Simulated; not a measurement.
## Geometry relaxation of CH6GaNO (part 2 of 3)

Continued. System: CH6GaNO. Method: RKS PBE0-D4/def2-TZVP. The geometry is a transition state displaced along its imaginary mode. The reaction was set up to form N2–H4 and to break Ga1–N2 and O3–H4 (atoms counted from 1 in the order of the input); sticks are drawn by distance alone.

Geometry of the input (Å):
```
Ga -0.2395  -0.4157  -0.2728
N  -0.2382  1.4780  -0.7955
O  -1.1713  -0.4534  -1.7746
H  -0.9775  0.4861  -1.7211
C  0.5889  -1.2092  1.2907
H  -0.8177  2.1684  -0.3407
H  0.5702  1.9321  -1.1954
H  0.4467  -2.2841  1.3826
H  0.1793  -0.7134  2.1746
H  1.6591  -0.9886  1.2522
```

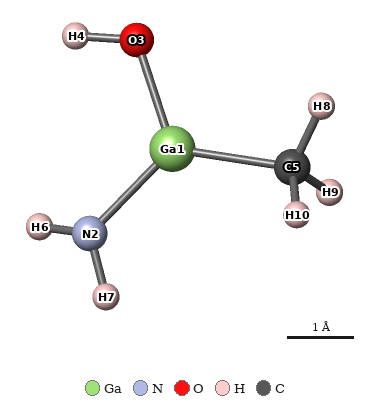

The geometry at step 17 of the log (ball-and-stick view, seen at a tilt; atoms are numbered from 1 in the order of the input).

Trajectory as extended XYZ, continued
```
10
Properties=species:S:1:pos:R:3:forces:R:3 step=3 energy=-57040.73721
Ga   -0.2305   -0.2897   -0.2932   -0.1227   0.3667  -0.2981
N    -0.2201    1.5529   -0.7873    0.2815   0.2165   0.3970
O    -1.2012   -0.7233   -1.7474    0.3571   1.9231   0.0416
H    -1.1685    0.2846   -1.9750   -0.4629  -2.2463  -0.1240
C     0.5750   -1.1464    1.2508   -0.0353  -0.1199  -0.0229
H    -0.6691    2.1994   -0.1473   -0.0461  -0.0685   0.0229
H     0.6848    1.9683   -0.9814    0.0241  -0.0796  -0.0196
H     0.4116   -2.2224    1.3070   -0.0224   0.0318  -0.0457
H     0.1696   -0.6748    2.1483    0.0153  -0.0128   0.0233
H     1.6485   -0.9483    1.2256    0.0115  -0.0110   0.0255
10
Properties=species:S:1:pos:R:3:forces:R:3 step=4 energy=-57040.96892
Ga   -0.2373   -0.2409   -0.3166    0.3374   0.4500   0.4177
N    -0.1756    1.6100   -0.7314    0.1145   0.0659   0.1687
O    -1.1953   -0.8016   -1.7153    0.0646   0.9207  -0.1527
H    -1.2503    0.1249   -2.0634   -0.3139  -1.0878  -0.2042
C     0.5664   -1.1343    1.2333   -0.0977   0.0984  -0.1844
H    -0.6426    2.2493   -0.0922    0.1536  -0.1821  -0.1005
H     0.7346    2.0139   -0.9400   -0.1961  -0.1229   0.1158
H     0.3817   -2.2070    1.2533    0.0191  -0.0061   0.0295
H     0.1766   -0.6723    2.1433   -0.0878  -0.0590  -0.0147
H     1.6418   -0.9418    1.2290    0.0063  -0.0770  -0.0752
10
Properties=species:S:1:pos:R:3:forces:R:3 step=6 energy=-57041.17441
Ga   -0.1979   -0.1118   -0.2913    0.0256   0.2867  -0.0301
N    -0.1286    1.7098   -0.6844   -0.0392   0.0489  -0.0804
O    -1.1366   -0.9042   -1.5930   -0.1381   0.3638  -0.3168
H    -1.3890   -0.1827   -2.1975    0.0980  -0.5256   0.2961
C     0.5574   -1.0943    1.2080   -0.1833  -0.2740  -0.2245
H    -0.5893    2.3318   -0.0344    0.0339   0.0155   0.0529
H     0.7845    2.0975   -0.8781    0.0347   0.0153   0.0521
H     0.3004   -2.1512    1.1035    0.0864   0.0509   0.1241
H     0.1593   -0.7126    2.1462   -0.0166   0.0206   0.0969
H     1.6399   -0.9821    1.2210    0.0985  -0.0020   0.0296
10
Properties=species:S:1:pos:R:3:forces:R:3 step=7 energy=-57041.20814
Ga   -0.2055   -0.0583   -0.3162    0.0417   0.1553   0.0211
N    -0.1064    1.7792   -0.6681   -0.0437  -0.1446  -0.0677
O    -1.1289   -0.9571   -1.5633    0.0390   0.0381   0.0558
H    -1.4504   -0.3658   -2.2493    0.0100  -0.0076   0.0173
C     0.5403   -1.0840    1.1770   -0.0475   0.0131  -0.0824
H    -0.5409    2.3728    0.0268   -0.0028  -0.0106   0.0358
H     0.8290    2.1395   -0.8107    0.0075  -0.0272   0.0219
H     0.2861   -2.1391    1.0777    0.0090  -0.0076   0.0171
H     0.1491   -0.7085    2.1258    0.0169  -0.0089  -0.0249
H     1.6279   -0.9786    1.2004   -0.0303   0.0000   0.0059
10
Properties=species:S:1:pos:R:3:forces:R:3 step=8 energy=-57041.21062
Ga   -0.1988   -0.0418   -0.3117   -0.0167  -0.0769   0.0027
N    -0.1115    1.7828   -0.6799   -0.0593   0.1452   0.0849
O    -1.1203   -0.9569   -1.5475   -0.0019   0.0587  -0.0185
H    -1.4466   -0.3754   -2.2405    0.0221  -0.0375   0.0467
C     0.5367   -1.0833    1.1702    0.0038   0.0188  -0.0033
H    -0.5428    2.3718    0.0284    0.0890  -0.1017  -0.1225
H     0.8303    2.1356   -0.8073   -0.0304  -0.0014   0.0190
H     0.2801   -2.1376    1.0677   -0.0050   0.0068  -0.0107
H     0.1489   -0.7124    2.1217    0.0027  -0.0064  -0.0015
H     1.6241   -0.9826    1.1989   -0.0042  -0.0056   0.0032
10
Properties=species:S:1:pos:R:3:forces:R:3 step=9 energy=-57041.21188
Ga   -0.1972   -0.0400   -0.3081    0.0145   0.0425  -0.0123
N    -0.1051    1.7857   -0.6911   -0.0063  -0.0436  -0.0031
O    -1.1219   -0.9545   -1.5377   -0.0296  -0.0154  -0.0090
H    -1.4501   -0.3762   -2.2308    0.0051   0.0009  -0.0024
C     0.5393   -1.0832    1.1689    0.0096  -0.0119   0.0113
H    -0.5623    2.3714   -0.0025   -0.0094   0.0160  -0.0032
H     0.8401    2.1394   -0.7782    0.0119   0.0076   0.0169
H     0.2759   -2.1353    1.0596   -0.0001   0.0049  -0.0024
H     0.1543   -0.7168    2.1230    0.0012  -0.0006   0.0018
H     1.6271   -0.9902    1.1969    0.0029  -0.0005   0.0024
10
Properties=species:S:1:pos:R:3:forces:R:3 step=10 energy=-57041.21032 accepted=F
Ga   -0.1840   -0.0315   -0.2993    0.0713   0.4836  -0.0526
N    -0.0630    1.7962   -0.7430    0.8427   0.0148   0.3094
O    -1.1515   -0.9441   -1.4833   -0.2165  -0.0963  -0.1997
H    -1.4707   -0.3865   -2.1987    0.0378  -0.0375   0.0569
C     0.5550   -1.0825    1.1604    0.0682  -0.1427   0.0548
H    -0.6746    2.3717   -0.1661    0.1556  -0.0308  -0.1636
H     0.9003    2.1594   -0.6053   -0.9802  -0.2493  -0.0301
H     0.2575   -2.1242    1.0259    0.0289   0.0246   0.0354
H     0.1858   -0.7303    2.1254   -0.0092   0.0217  -0.0047
H     1.6453   -1.0279    1.1840    0.0014   0.0119  -0.0058
10
Properties=species:S:1:pos:R:3:forces:R:3 step=11 energy=-57041.21796
Ga   -0.1911   -0.0381   -0.3045    0.0246   0.1909  -0.0219
N    -0.0820    1.7865   -0.7129    0.0901  -0.1877  -0.0098
O    -1.1436   -0.9466   -1.5130   -0.0625  -0.0834  -0.0113
H    -1.4562   -0.3743   -2.2167   -0.0160   0.0308  -0.0383
C     0.5480   -1.0846    1.1655    0.0280  -0.0559   0.0138
H    -0.6175    2.3720   -0.0850   -0.0577   0.0659   0.0047
H     0.8656    2.1464   -0.6963   -0.0220   0.0166   0.0490
H     0.2724   -2.1331    1.0477    0.0095   0.0083   0.0090
H     0.1680   -0.7227    2.1229   -0.0028   0.0100   0.0038
H     1.6366   -1.0053    1.1922    0.0088   0.0044   0.0011
10
Properties=species:S:1:pos:R:3:forces:R:3 step=13 energy=-57041.26442
Ga   -0.1817   -0.0370   -0.3043   -0.0065   0.1578  -0.0374
N    -0.0023    1.7700   -0.7395    0.2621   0.1553   0.3252
O    -1.2194   -0.9230   -1.4605   -0.1055  -0.0129  -0.0536
H    -1.5007   -0.3630   -2.1886   -0.0024  -0.0210   0.0240
C     0.5709   -1.0909    1.1523    0.0539  -0.0501   0.0215
H    -0.7116    2.3664   -0.3109    0.2212  -0.1551  -0.2536
H     0.9076    2.1585   -0.4781   -0.4483  -0.0966  -0.0169
H     0.3075   -2.1417    1.0250    0.0203   0.0201  -0.0018
H     0.1722   -0.7417    2.1074   -0.0017   0.0080  -0.0006
H     1.6576   -0.9975    1.1972    0.0069  -0.0057  -0.0069
10
Properties=species:S:1:pos:R:3:forces:R:3 step=14 energy=-57041.29418
Ga   -0.1815   -0.0415   -0.3028   -0.0145   0.0651  -0.0473
N     0.0629    1.7500   -0.7367   -0.1450   0.8613   0.7278
O    -1.2817   -0.9012   -1.4287   -0.0429   0.0820  -0.0206
H    -1.5312   -0.3467   -2.1731   -0.0185  -0.0496   0.0447
C     0.5888   -1.0977    1.1452    0.0301  -0.0044   0.0083
H    -0.7541    2.3564   -0.5011    1.0622  -0.6659  -0.4051
H     0.9068    2.1745   -0.3133   -0.9029  -0.2801  -0.2819
H     0.3377   -2.1510    1.0166    0.0210   0.0120  -0.0038
H     0.1784   -0.7530    2.0979    0.0141  -0.0120  -0.0105
H     1.6739   -0.9896    1.1960   -0.0036  -0.0084  -0.0116
10
Properties=species:S:1:pos:R:3:forces:R:3 step=15 energy=-57041.37973
Ga   -0.2194   -0.0651   -0.2955    0.0752   0.1346   0.0270
N     0.1103    1.7103   -0.6942   -0.0979  -0.0445   0.1950
O    -1.3686   -0.8531   -1.4170   -0.0806  -0.0167  -0.0712
H    -1.5601   -0.2973   -2.1767   -0.0472  -0.0392   0.0396
C     0.5965   -1.0927    1.1446    0.0707  -0.0959   0.0183
H    -0.7086    2.3160   -0.6916    0.4515  -0.0683  -0.1016
H     0.8745    2.1329   -0.1763   -0.3612   0.0993  -0.0609
H     0.4340   -2.1646    1.0165    0.0087   0.0621  -0.0088
H     0.1701   -0.7881    2.1045    0.0083  -0.0035  -0.0496
H     1.6714   -0.8982    1.1859   -0.0273  -0.0278   0.0122
10
Properties=species:S:1:pos:R:3:forces:R:3 step=16 energy=-57041.43875
Ga   -0.2175   -0.0513   -0.2748    0.0540  -0.0085  -0.0143
N     0.1283    1.7120   -0.6591   -0.1604   0.2085   0.1371
O    -1.3905   -0.8518   -1.3707    0.0108   0.0443  -0.0157
H    -1.5892   -0.3107   -2.1375   -0.0866  -0.0176  -0.0115
C     0.6117   -1.1137    1.1350    0.0194   0.0971  -0.0081
H    -0.6430    2.3371   -0.8794    0.3312  -0.2308  -0.0418
H     0.8042    2.1976   -0.0828   -0.1679  -0.0274  -0.0652
H     0.4482   -2.1796    0.9820    0.0046  -0.0012  -0.0340
H     0.1644   -0.8256    2.0884    0.0138  -0.0314   0.0583
H     1.6835   -0.9139    1.1989   -0.0188  -0.0329  -0.0048
10
Properties=species:S:1:pos:R:3:forces:R:3 step=17 energy=-57041.47786
Ga   -0.2007   -0.0564   -0.2735   -0.0189   0.0803  -0.0057
N     0.1443    1.7065   -0.6233   -0.2196   0.1713  -0.0415
O    -1.3914   -0.8449   -1.3611    0.0242   0.0485  -0.0277
H    -1.6729   -0.2817   -2.0853   -0.0283  -0.0383   0.0253
C     0.6232   -1.1174    1.1356   -0.0091  -0.0030   0.0200
H    -0.5510    2.3059   -1.0542    0.2404  -0.2040   0.0460
H     0.7256    2.2465   -0.0015   -0.0210  -0.0224  -0.0004
H     0.4843   -2.1811    0.9423    0.0171   0.0023   0.0064
H     0.1501   -0.8742    2.0901    0.0027  -0.0248   0.0012
H     1.6885   -0.9030    1.2308    0.0125  -0.0099  -0.0236
10
Properties=species:S:1:pos:R:3:forces:R:3 step=18 energy=-57041.49382
Ga   -0.2116   -0.0477   -0.2603   -0.0082  -0.0637  -0.0446
N     0.1245    1.7123   -0.5699   -0.0268   0.0968  -0.0053
O    -1.3769   -0.8463   -1.3671    0.0416  -0.0760   0.0670
H    -1.7481   -0.2831   -2.0456   -0.0228   0.0685  -0.0459
C     0.6278   -1.1208    1.1312   -0.0228   0.0245   0.0301
H    -0.4157    2.2821   -1.1995    0.0142  -0.0242   0.0044
H     0.6470    2.2810    0.0747    0.0213  -0.0005  -0.0060
H     0.5064   -2.1838    0.9236   -0.0090   0.0013  -0.0085
H     0.1555   -0.9000    2.0909    0.0129  -0.0323   0.0239
H     1.6910   -0.8934    1.2220   -0.0005   0.0057  -0.0150
10
Properties=species:S:1:pos:R:3:forces:R:3 step=19 energy=-57041.49399
Ga   -0.2102   -0.0452   -0.2600    0.0006  -0.0602  -0.0312
N     0.1243    1.7153   -0.5697   -0.0313   0.0819  -0.0096
O    -1.3739   -0.8488   -1.3637    0.0313  -0.0730   0.0540
H    -1.7477   -0.2873   -2.0422   -0.0278   0.0676  -0.0523
C     0.6265   -1.1213    1.1304   -0.0120   0.0301   0.0316
H    -0.4153    2.2843   -1.2005    0.0134  -0.0227   0.0033
H     0.6485    2.2842    0.0729    0.0236   0.0024  -0.0011
H     0.5049   -2.1837    0.9202   -0.0107   0.0000  -0.0116
H     0.1532   -0.9027    2.0900    0.0121  -0.0304   0.0279
H     1.6897   -0.8947    1.2227    0.0009   0.0043  -0.0109
10
Properties=species:S:1:pos:R:3:forces:R:3 step=21 energy=-57041.49606
Ga   -0.2136   -0.0462   -0.2523   -0.0166   0.0122   0.0002
N     0.0655    1.7298   -0.5261   -0.0016  -0.0045  -0.0090
O    -1.3752   -0.8485   -1.3604    0.0199  -0.0044  -0.0123
H    -1.7451   -0.2758   -2.0340   -0.0088   0.0027   0.0074
C     0.6260   -1.1234    1.1358    0.0036  -0.0003   0.0052
H    -0.3844    2.2741   -1.2417   -0.0008   0.0017   0.0082
H     0.6728    2.2928    0.0436    0.0066  -0.0033  -0.0050
H     0.5198   -2.1829    0.9021   -0.0003  -0.0005  -0.0001
H     0.1481   -0.9346    2.0993    0.0007  -0.0038   0.0066
H     1.6862   -0.8850    1.2336   -0.0026   0.0003  -0.0012
10
Properties=species:S:1:pos:R:3:forces:R:3 step=22 energy=-57041.49637
Ga   -0.2150   -0.0461   -0.2526    0.0006  -0.0026  -0.0016
N     0.0644    1.7295   -0.5258    0.0030   0.0127  -0.0005
O    -1.3647   -0.8525   -1.3697   -0.0030  -0.0010   0.0005
H    -1.7539   -0.2745   -2.0277    0.0005  -0.0002   0.0000
C     0.6245   -1.1224    1.1372   -0.0050   0.0043  -0.0010
H    -0.3889    2.2779   -1.2360    0.0021  -0.0050   0.0015
H     0.6834    2.2875    0.0363   -0.0038  -0.0032  -0.0007
H     0.5226   -2.1818    0.9010    0.0014  -0.0024   0.0004
H     0.1443   -0.9375    2.1005    0.0016  -0.0017  -0.0003
H     1.6835   -0.8800    1.2369    0.0026  -0.0009   0.0016
10
Properties=species:S:1:pos:R:3:forces:R:3 step=23 energy=-57041.49638
Ga   -0.2148   -0.0458   -0.2525   -0.0006   0.0033  -0.0012
N     0.0659    1.7297   -0.5270   -0.0006  -0.0051   0.0003
O    -1.3668   -0.8518   -1.3675    0.0000  -0.0008  -0.0008
H    -1.7552   -0.2743   -2.0266   -0.0004   0.0003   0.0003
C     0.6245   -1.1224    1.1369    0.0011  -0.0008   0.0020
H    -0.3865    2.2769   -1.2385    0.0001   0.0015  -0.0003
H     0.6821    2.2885    0.0371    0.0008   0.0016   0.0000
H     0.5258   -2.1817    0.8988    0.0001   0.0005  -0.0002
H     0.1422   -0.9408    2.0997    0.0001  -0.0008  -0.0002
H     1.6829   -0.8781    1.2395   -0.0005   0.0003   0.0001
10
Properties=species:S:1:pos:R:3:forces:R:3 step=24 energy=-57041.49639
Ga   -0.2150   -0.0456   -0.2524    0.0000  -0.0017   0.0002
N     0.0666    1.7294   -0.5277    0.0009   0.0042  -0.0004
O    -1.3674   -0.8518   -1.3669    0.0000   0.0003   0.0004
H    -1.7565   -0.2741   -2.0254   -0.0003   0.0001  -0.0001
C     0.6245   -1.1224    1.1371   -0.0008   0.0011  -0.0009
H    -0.3861    2.2771   -1.2387   -0.0001  -0.0015  -0.0001
H     0.6835    2.2883    0.0359   -0.0005  -0.0018   0.0001
H     0.5286   -2.1815    0.8970    0.0006  -0.0004  -0.0001
H     0.1399   -0.9435    2.0992   -0.0003  -0.0003   0.0004
H     1.6821   -0.8757    1.2419    0.0005  -0.0001   0.0004
10
Properties=species:S:1:pos:R:3:forces:R:3 step=25 energy=-57041.49640
Ga   -0.2153   -0.0452   -0.2520    0.0001  -0.0062   0.0021
N     0.0688    1.7290   -0.5295   -0.0007   0.0123  -0.0047
O    -1.3702   -0.8512   -1.3643    0.0007   0.0025   0.0013
H    -1.7603   -0.2734   -2.0221    0.0002  -0.0005   0.0000
C     0.6244   -1.1223    1.1373    0.0002   0.0002  -0.0021
H    -0.3838    2.2767   -1.2408    0.0017  -0.0056   0.0039
H     0.6864    2.2880    0.0332   -0.0010  -0.0041  -0.0001
H     0.5372   -2.1810    0.8915    0.0010   0.0021   0.0008
H     0.1332   -0.9518    2.0976   -0.0002   0.0001  -0.0013
H     1.6797   -0.8687    1.2491   -0.0020  -0.0006   0.0001
10
Properties=species:S:1:pos:R:3:forces:R:3 step=26 energy=-57041.49640
Ga   -0.2160   -0.0442   -0.2510   -0.0012  -0.0133   0.0040
N     0.0747    1.7278   -0.5346   -0.0017   0.0208  -0.0083
O    -1.3785   -0.8490   -1.3567    0.0027   0.0066   0.0030
H    -1.7706   -0.2710   -2.0131    0.0011  -0.0016   0.0005
C     0.6244   -1.1221    1.1376    0.0074  -0.0088   0.0074
H    -0.3783    2.2756   -1.2457    0.0025  -0.0092   0.0064
H     0.6956    2.2864    0.0249   -0.0012  -0.0074   0.0002
H     0.5623   -2.1795    0.8763    0.0030   0.0222   0.0074
H     0.1137   -0.9752    2.0923    0.0094  -0.0026  -0.0191
H     1.6729   -0.8485    1.2700   -0.0219  -0.0067  -0.0014
10
Properties=species:S:1:pos:R:3:forces:R:3 step=28 energy=-57041.49644
Ga   -0.2161   -0.0449   -0.2511   -0.0012  -0.0021  -0.0003
N     0.0748    1.7274   -0.5348    0.0018   0.0014   0.0014
O    -1.3800   -0.8481   -1.3559    0.0010   0.0010   0.0010
H    -1.7699   -0.2702   -2.0137   -0.0002   0.0000   0.0001
C     0.6245   -1.1221    1.1373    0.0032  -0.0032   0.0043
H    -0.3798    2.2752   -1.2444   -0.0019   0.0008  -0.0028
H     0.6976    2.2849    0.0236    0.0004  -0.0016   0.0009
H     0.5647   -2.1792    0.8765    0.0005   0.0062   0.0015
H     0.1124   -0.9758    2.0909    0.0024  -0.0012  -0.0056
H     1.6719   -0.8471    1.2715   -0.0061  -0.0013  -0.0006
10
Properties=species:S:1:pos:R:3:forces:R:3 step=29 energy=-57041.49647
Ga   -0.2169   -0.0450   -0.2505   -0.0006   0.0040  -0.0031
N     0.0795    1.7256   -0.5388    0.0041  -0.0051   0.0062
O    -1.3880   -0.8456   -1.3495   -0.0003  -0.0021   0.0007
H    -1.7780   -0.2672   -2.0068   -0.0007   0.0008  -0.0007
C     0.6247   -1.1218    1.1373    0.0029  -0.0028   0.0096
H    -0.3762    2.2739   -1.2472   -0.0033   0.0043  -0.0058
H     0.7067    2.2815    0.0161   -0.0002  -0.0002   0.0000
H     0.5876   -2.1771    0.8651    0.0005   0.0065   0.0019
H     0.0959   -0.9950    2.0848    0.0052  -0.0029  -0.0079
H     1.6648   -0.8292    1.2895   -0.0076  -0.0024  -0.0008
10
Properties=species:S:1:pos:R:3:forces:R:3 step=30 energy=-57041.49625 accepted=F
Ga   -0.2190   -0.0455   -0.2492   -0.0006   0.0216  -0.0123
N     0.0913    1.7214   -0.5489    0.0081  -0.0263   0.0184
O    -1.4077   -0.8392   -1.3339   -0.0011  -0.0077   0.0018
H    -1.7994   -0.2596   -1.9889   -0.0010   0.0026  -0.0022
C     0.6251   -1.1209    1.1373    0.0251  -0.0311   0.0641
H    -0.3654    2.2701   -1.2559   -0.0055   0.0138  -0.0108
H     0.7281    2.2733   -0.0009   -0.0028   0.0033  -0.0050
H     0.6450   -2.1711    0.8371    0.0010   0.0677   0.0247
H     0.0556   -1.0433    2.0690    0.0496  -0.0144  -0.0679
H     1.6465   -0.7849    1.3344   -0.0728  -0.0295  -0.0106
10
Properties=species:S:1:pos:R:3:forces:R:3 step=31 energy=-57041.49650
Ga   -0.2178   -0.0449   -0.2500   -0.0005   0.0069  -0.0030
N     0.0838    1.7243   -0.5424    0.0023  -0.0087   0.0051
O    -1.3955   -0.8433   -1.3434    0.0001  -0.0026   0.0004
H    -1.7856   -0.2649   -2.0006   -0.0008   0.0009  -0.0005
C     0.6247   -1.1214    1.1374    0.0051  -0.0056   0.0136
H    -0.3720    2.2728   -1.2507   -0.0013   0.0042  -0.0031
H     0.7146    2.2787    0.0099   -0.0007   0.0012  -0.0015
H     0.6085   -2.1747    0.8547    0.0003   0.0112   0.0032
H     0.0815   -1.0132    2.0792    0.0078  -0.0033  -0.0125
H     1.6579   -0.8132    1.3059   -0.0124  -0.0042  -0.0016
```

Run time: the PBE0-D4/def2-TZVP run behind this (10 atoms in its input) took 2.4 min of wall time on 4 threads of Arm Neoverse V1. Launch command: `dft run in.yaml --threads 4 --pin off --events-out ev --progress --plain --max-ram 9574MiB`. The host was shared, and the program was a development build.
